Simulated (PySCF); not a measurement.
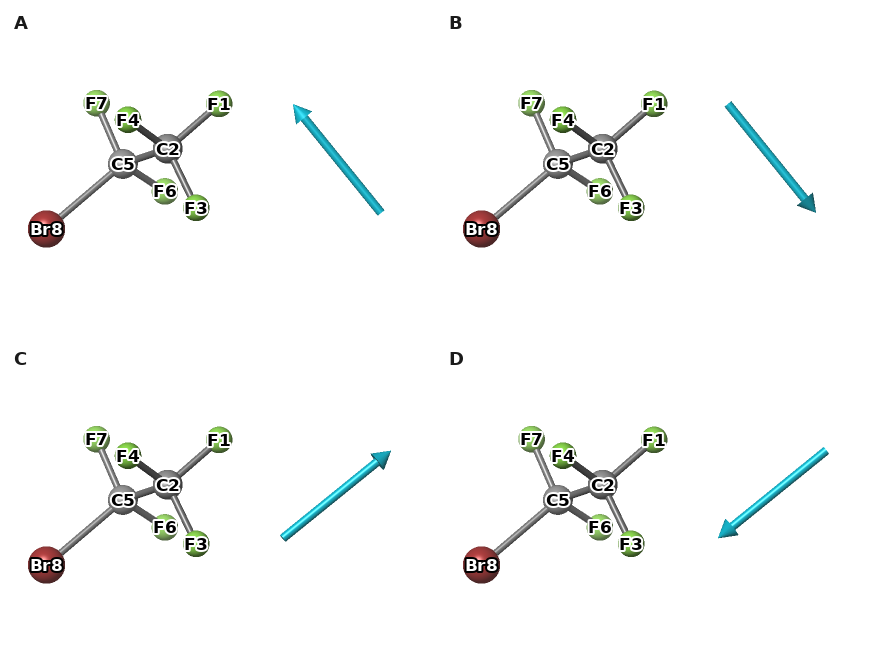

The same molecule four times, each with an arrow. The geometry was computed by an optimisation with PBE0-D3(BJ)/def2-SVP. No frequency run is at hand to confirm it as a minimum. Properties computed with PBE0/pcSseg-1 in methanol (IEF-PCM) (PySCF 2.14.0).

### Which arrow points along the dipole moment, from the negative to the positive end?

D. The dipole moment is 0.60 D; it points from the side of F1 to the side of Br8 (the outermost atoms at the two ends).

Cost: the PBE0/pcSseg-1 NMR shielding run behind this (8 atoms in its input) needed 31 s (wall time) on one thread (processor not recorded).
